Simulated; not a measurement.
# Unstable phonons of SbAs

SbAs in the hexagonal space group P6₃/mmc; a = 4.814 Å and c = 5.773 Å. Frequencies computed with LDA by linear response on a 3 × 3 × 2 mesh of wavevectors (a plane-wave cutoff of 420 eV and 12 × 12 × 6 k-points), at the computed lattice constants.

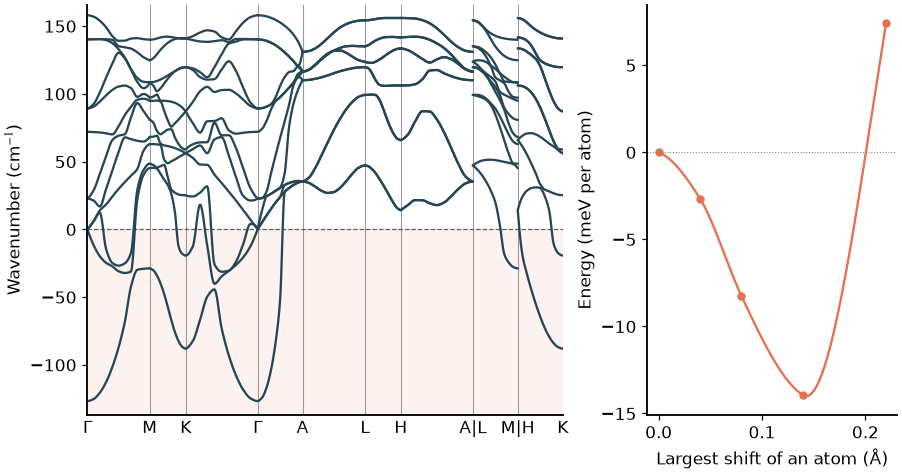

What lies below zero in the plot are imaginary frequencies. Three branches dip below zero; the softest mode has 127i cm⁻¹, at Γ. A static lattice of this kind isn't a minimum of the energy with LDA: displacing the atoms along the softest mode lowers it. The right-hand panel shows the energy as the atoms are moved along this pattern in the fixed cell: it falls to −14.0 meV per atom at a shift of about 0.14 Å and then rises again, one side of a double well. Interpolated over the whole Brillouin zone, roughly 8 % of the modes are imaginary. Whether the structure survives at higher temperature isn't settled by this: that takes anharmonic calculations.

The structure was drawn up for calculations; no measured crystal of this kind stands behind it.

Run time: 6 min on 4 threads of Intel Xeon 6975P-C (Granite Rapids), shared host (DFPT phonons, LDA, SbAs, 4 atoms, k-mesh 12×12×6, cutoff 420 eV, q-mesh 3×3×2).
